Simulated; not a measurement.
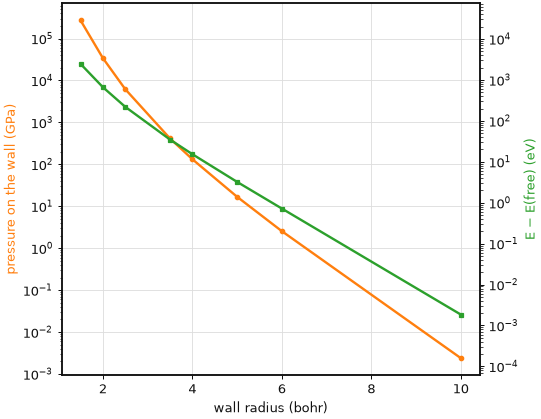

Atomic radon (Rn) in the configuration [Xe] 4f14 5d10 6s2 6p6. It is put inside a hard spherical wall of varying radius. All numbers are computed, not measured: scalar-relativistic Kohn-Sham, PBE, spin-polarised, spherical densities, point nucleus (the in-house radial solver). The plot shows the pressure on the wall (left axis) and the energy above the free species (right axis).

Question: Read the pressure and the energy cost of confinement.

Answer: The pressure grows from 0.0024 GPa at 10 bohr through 130 GPa at 4 bohr to 270000 GPa at 1.5 bohr, and the energy above the free species from 0.00185 eV through 15.3 eV to 2470 eV. The pressure is −dE/dV with V = 4πR³/3.

Timing: 9 timed runs behind this took 0.27 to 0.3 s of wall time each (median 0.28 s), on one thread (processor not recorded).
